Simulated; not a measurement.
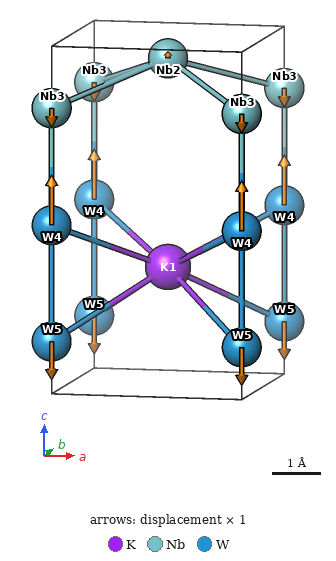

This is a relaxation of crystalline KNb₂W₂ (a generated structure, set up in P4mm) (coarse preliminary run). The starting structure is drawn; orange arrows show the displacements (the part carried along by the change of the cell is left out), at their true length.

Style: ball-and-stick. Shown: the cell of the calculation, slightly off an axis.

These are results of DFT PBE, scalar-relativistic, plane waves, PAW, not measurements.

Input file:
```yaml
crystal:
  lattice:
    - [4.06358377, 0.0, 0.0]
    - [0.0, 4.06358377, 0.0]
    - [0.0, 0.0, 7.31635868]
  atoms:
    - { symbol: K, position: [0.5, 0.5, 0.33626497] }
    - { symbol: Nb, position: [0.5, 0.5, 0.93660417] }
    - { symbol: Nb, position: [0.0, 0.0, 0.82223304] }
    - { symbol: W, position: [0.0, 0.0, 0.48494135] }
    - { symbol: W, position: [0.0, 0.0, 0.15050882] }
basis:
  ecutwfc: 420
kpoints:
  mp_grid: { grid: [4, 4, 4] }
hamiltonian:
  xc: pbe
scf:
  occupations: { method: gaussian, width: 0.1 }
  lower_state_search: "off"
output:
  forces: true
  stress: true
  eigenvalues: true
relax:
  adjacent_minimum: "off"
  f_tol: 0.04
  max_steps: 70
  cell: { stress_tol: 0.4 }
```

Run as
```bash
dft run input.yaml --threads 1 --pin off --max-ram 2560MiB --backend cpu --events-out ev --progress --plain --runs-dir out
```

> Atoms of which element are displaced furthest, and by how much?

Tungsten: up to 1.08 Å, against 0.43 Å for niobium.

> Describe the change and its energy.

The largest move relative to the cell is that of W4, 1.08 Å along +c. By element the largest moves are W 1.08 Å, Nb 0.43 Å, K 0.02 Å. The volume changes by −8.2 %, with a = b 4.064 → 3.053 Å (−24.9 %), c 7.316 → 11.897 Å (+62.6 %). Among the contacts that change: W4–W5 2.447 → 5.893 Å, K1–Nb2 2.924 → 4.610 Å, Nb3–W5 2.402 → 3.502 Å, K1–K1 4.064 → 3.053 Å. Bonds break, among them: K1–Nb2 (2.92 → 4.61 Å), Nb3–W5 (2.40 → 3.50 Å), W4–W5 (2.45 → 5.89 Å). Bond angles that change, for instance: K1–W4–K1 138.5° → 74.6°, Nb2–Nb3–Nb2 147.5° → 95.8°, K1–W4–Nb3 110.7° → 142.7°. The space group stays P4mm (No. 99). After 23 accepted moves (26 points after the start) the energy has fallen by 1065 meV per atom. Largest force component: 1.2 eV/Å at the start, 0.017 eV/Å at the end. The pressure goes from −4.16 to 0.15 GPa. The line search rejected the trial step at point 15 of the run. The SCF was repeated twice at an unchanged geometry on a basis and grid sized afresh for the cell, which shifted the energy by 109 meV per atom at most.

Limits of the set-up: the k-point mesh is coarse for a cell with partly filled bands.

Run time: the PBE cell relaxation behind this (5 atoms in its input) took 2.6 min of wall time on one thread of Intel Xeon 6975P-C (Granite Rapids), with a peak memory of 0.46 GiB. The host was shared, and the program was a development build.
